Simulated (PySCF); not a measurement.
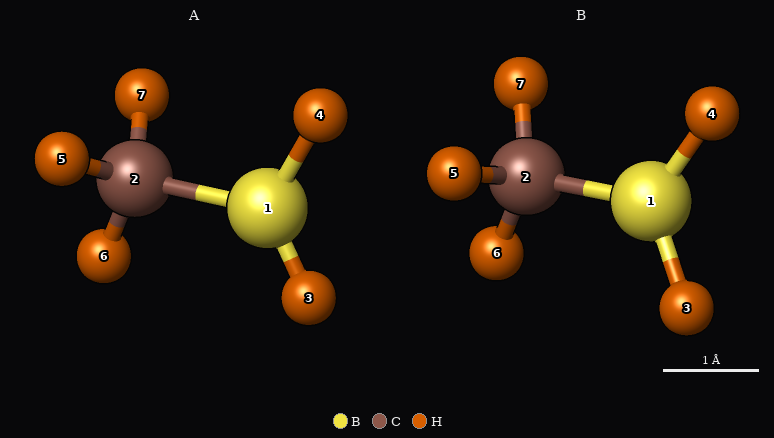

Two geometries of CH3BH2, drawn at one scale. One is the start of a relaxation, the other its converged end. Style: ball-and-stick. Shown at a tilt.

Level of theory: PBE0-D3(BJ)/def2-SVP geometry optimisation, gas phase in PySCF 2.14.0, density-fitted response routines. 

### Which of the two is the end point?

Structure B is the relaxed one. The start comes from GFN2-xTB. Its atoms were then displaced at random by about 0.03 Å. After 12 geometry steps the energy has fallen by 0.644 eV. The atom that moves furthest after the best rigid fit is H3 (0.27 Å). Largest moves by element: H 0.27 Å, B 0.09 Å, C 0.06 Å. Some distances before and after: B1–H3 1.042 → 1.212 Å, B1–C2 1.638 → 1.553 Å, B1–H4 1.262 → 1.212 Å, C2–H5 1.064 → 1.113 Å. Among the angles between lasting bonds that change: B1–C2–H5 109.3° → 102.4°, H3–B1–H4 121.9° → 118.0°, C2–B1–H4 116.9° → 120.7°. Among other motions, groups turn about B1–C2 by about 20°.

Run time: the PBE0-D3(BJ)/def2-SVP geometry optimisation behind this (7 atoms in its input) took 7.3 s on one thread of Arm Neoverse V1, with a peak memory of 0.25 GiB. The host was shared with other jobs.
